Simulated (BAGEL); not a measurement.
**BHBr (SMILES [BH]Br): ROHF/def2-TZVPPD (density fitting with qzvpp-jkfit)**

Aim: the energy change on altering one bond length of BHBr at ROHF/def2-TZVPPD (density fitting with qzvpp-jkfit), from 2 runs. 

The calculation is run with BAGEL 1.2.2.

24 further runs of the same task are left out: 24 set aside as unsound or not needed.

**1. The molecule**

The species is BHBr (3 atoms), meant as a doublet with charge 0. SMILES: `[BH]Br`. The shape is that of a PBE0-D4/def2-TZVP optimisation.

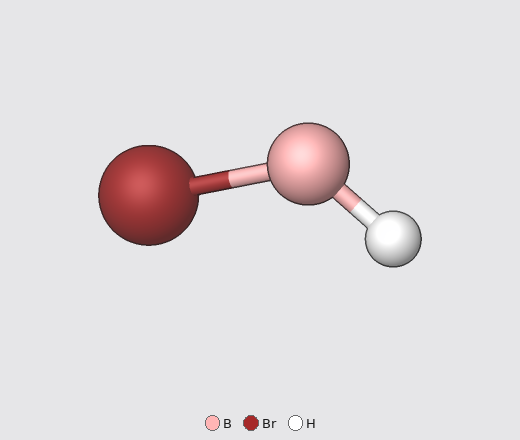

Viewed from a chosen angle; boron pink, bromine red, hydrogen white.

**2. A single-point energy at ROHF/def2-TZVPPD (density fitting with qzvpp-jkfit)**

The input, calc.json:

```json
{ "bagel": [

{
  "title": "molecule",
  "basis": "def2-tzvppd.json",
  "df_basis": "qzvpp-jkfit",
  "angstrom": "true",
  "geometry": [
    { "atom": "B", "xyz": [   -0.094500,   -0.523000,   -0.115700 ] },
    { "atom": "Br", "xyz": [    1.181000,    0.563200,    0.709800 ] },
    { "atom": "H", "xyz": [   -1.097400,   -0.105000,   -0.607300 ] }
  ]
},
{ "title": "rohf", "nopen": 1 },
{ "title": "print", "file": "orbitals.molden", "orbitals": "true" }

]}
```

The basis set def2-TZVPPD is read from a file made from the Basis Set Exchange's data (not shown).

Launch:

```bash
$ BAGEL_NUM_THREADS=1 BAGEL calc.json > calc.out
```

Output:

```text
* using 1 threads per process

  ===============================================================
  ===============================================================

  *** Geometry ***

  { "atom" : "B", "xyz" : [     -0.178579,     -0.988327,     -0.218641 ] },
  { "atom" : "Br", "xyz" : [      2.231767,      1.064294,      1.341328 ] },
  { "atom" : "H", "xyz" : [     -2.073785,     -0.198421,     -1.147631 ] },

  Number of auxiliary basis functions:      359

  Since a DF basis is specified, we compute 2- and 3-index integrals:
    o Being stored without compression. Storage requirement is 0.035 GB

  Number of basis functions:      111
  Number of electrons      :       41

    * METHOD: MOLECULE                             0.27

  *** Open-shell HF ***

  === Nuclear Repulsion ===
    58.6237283535

      * DIIS with orbital gradients will be used.

  === ROHF iteration (def2-tzvppd.json) ===
      0      -2597.60035996          0.01383510           0.14
      1      -2597.63603370          0.00635347           0.14
      2      -2597.64428530          0.00298675           0.14
      3      -2597.64666687          0.00155507           0.15
      4      -2597.64756690          0.00033004           0.14
      5      -2597.64780337          0.00014122           0.14
      6      -2597.64782893          0.00003430           0.14
      7      -2597.64783914          0.00001368           0.14
      8      -2597.64784183          0.00000351           0.14
      9      -2597.64784309          0.00000129           0.14
     10      -2597.64784312          0.00000046           0.14
     11      -2597.64784314          0.00000014           0.15
     12      -2597.64784312          0.00000007           0.14
     13      -2597.64784312          0.00000003           0.14
     14      -2597.64784312          0.00000002           0.14
     15      -2597.64784312          0.00000001           0.14
    * SCF iteration converged.

    * S^2 (ROHF) is 0.7500

    * Permanent dipole moment:
           (    0.217079,    -0.023150,     0.114742) a.u.

    * METHOD: ROHF                                 2.62

    * METHOD: PRINT                                0.03

  ===============================================================
```

It took 3.3 s on 1 thread of Intel Xeon Platinum 8259CL at 2.50GHz (Skylake/Cascade Lake), shared host; peak memory 0.11 GiB.

**3. The distorted shape, same level**

The input, calc.json:

```json
{ "bagel": [

{
  "title": "molecule",
  "basis": "def2-tzvppd.json",
  "df_basis": "qzvpp-jkfit",
  "angstrom": true,
  "geometry": [
    { "atom": "B", "xyz": [      -0.477172,      -0.848879,      -0.363364 ] },
    { "atom": "Br", "xyz": [       1.181000,       0.563200,       0.709800 ] },
    { "atom": "H", "xyz": [      -1.480072,      -0.430879,      -0.854964 ] }
  ]
},

{
  "title": "rohf",
  "nopen": 1
},

{
  "title": "print",
  "file": "orbitals.molden",
  "orbitals": true
}

]}
```

The basis set def2-TZVPPD is read from a file made from the Basis Set Exchange's data (not shown).

Launch:

```bash
$ BAGEL_NUM_THREADS=1 BAGEL calc.json > calc.out
```

Output:

```text
* using 1 threads per process

  ===============================================================
  ===============================================================

  *** Geometry ***

  { "atom" : "B", "xyz" : [     -0.901724,     -1.604149,     -0.686658 ] },
  { "atom" : "Br", "xyz" : [      2.231767,      1.064294,      1.341328 ] },
  { "atom" : "H", "xyz" : [     -2.796931,     -0.814243,     -1.615648 ] },

  Number of auxiliary basis functions:      359

  Since a DF basis is specified, we compute 2- and 3-index integrals:
    o Being stored without compression. Storage requirement is 0.035 GB

  Number of basis functions:      111
  Number of electrons      :       41

    * METHOD: MOLECULE                             0.26

  *** Open-shell HF ***

  === Nuclear Repulsion ===
    46.0704031291

      * DIIS with orbital gradients will be used.

  === ROHF iteration (def2-tzvppd.json) ===
      0      -2597.50589630          0.01783925           0.15
      1      -2597.56924090          0.01051097           0.14
      2      -2597.58731078          0.00568869           0.14
      3      -2597.59427906          0.00215712           0.14
      4      -2597.59692975          0.00084595           0.14
      5      -2597.59765598          0.00036183           0.14
      6      -2597.59786416          0.00014654           0.14
      7      -2597.59791293          0.00006065           0.14
      8      -2597.59792981          0.00002624           0.14
      9      -2597.59793650          0.00000953           0.14
     10      -2597.59793438          0.00000363           0.16
     11      -2597.59793372          0.00000150           0.15
     12      -2597.59793329          0.00000049           0.15
     13      -2597.59793324          0.00000023           0.14
     14      -2597.59793323          0.00000014           0.15
     15      -2597.59793324          0.00000007           0.15
     16      -2597.59793325          0.00000004           0.14
     17      -2597.59793325          0.00000001           0.15
     18      -2597.59793325          0.00000001           0.14
    * SCF iteration converged.

    * S^2 (ROHF) is 0.7500

    * Permanent dipole moment:
           (    1.031241,     0.630381,     0.636738) a.u.

    * METHOD: ROHF                                 3.10

    * METHOD: PRINT                                0.03

  ===============================================================
```

Wall time 3.9 s (1 thread of Intel Xeon Platinum 8259CL at 2.50GHz (Skylake/Cascade Lake), shared host); peak memory 0.11 GiB.

**4. Summary of results**

Level: ROHF/def2-TZVPPD (density fitting with qzvpp-jkfit).

| quantity | value |
| --- | --- |
| first shape: total energy | -2597.64784 Eh |
| first shape: dipole moment | 0.63 D |
| first shape: ⟨S²⟩ | 0.750 |
| distorted shape: total energy | -2597.59793 Eh |
| distorted shape: dipole moment | 3.47 D |
| distorted shape: ⟨S²⟩ | 0.750 |
| energy change with the B1–Br2 bond stretched from 1.868 to 2.428 Å | 1.358 eV |

**Reading.** With the B1–Br2 bond stretched from 1.868 to 2.428 Å the energy rises by 1.36 eV (31 kcal/mol). The first shape isn't relaxed at this level, so the change isn't measured from a minimum.
